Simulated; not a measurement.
```xyz
10
charge 0, multiplicity 1
C     1.8894   -0.1202    0.0007
O     1.3306   -1.1992   -0.0003
O     1.3297    1.0696    0.0009
H     2.9901   -0.0604    0.0009
H     0.3307    1.0498   -0.0007
C    -1.8895    0.1207   -0.0005
O    -1.3295    1.2006   -0.0006
O    -1.3295   -1.0709    0.0001
H    -2.9904    0.0591   -0.0001
H    -0.3292   -1.0505    0.0004
```

Geometry: a fixed input geometry, not necessarily a minimum.

Work out the structure from the coordinates.

It has 10 atoms: 2 carbon, 4 hydrogen and 4 oxygen (C2H4O4). As SMILES it reads `O=CO.O=CO`. Judged by distances it falls into 2 fragments: CH2O2, CH2O2. It has no ring. Among its groups: carboxylic acid. All atoms lie on one plane. Coordination: 2 C trigonal planar; 2 O bent.

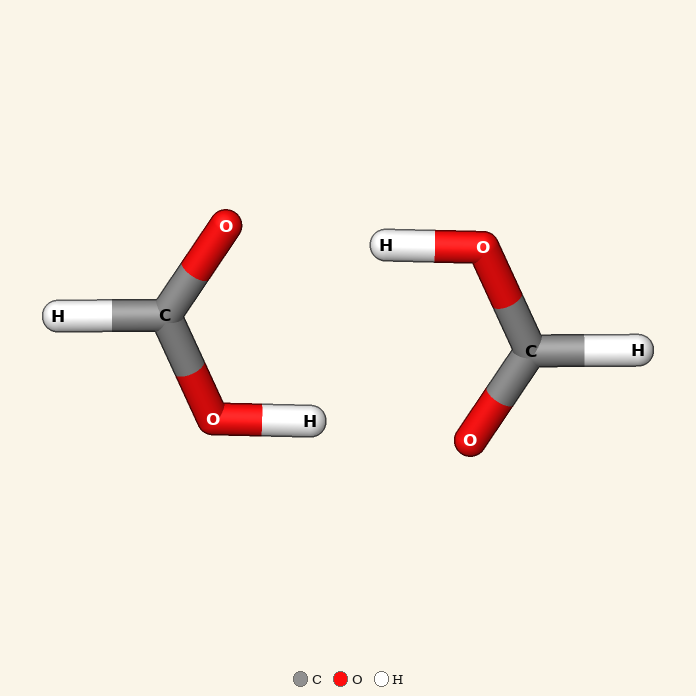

Figure made from data computed with an electronic-structure code.
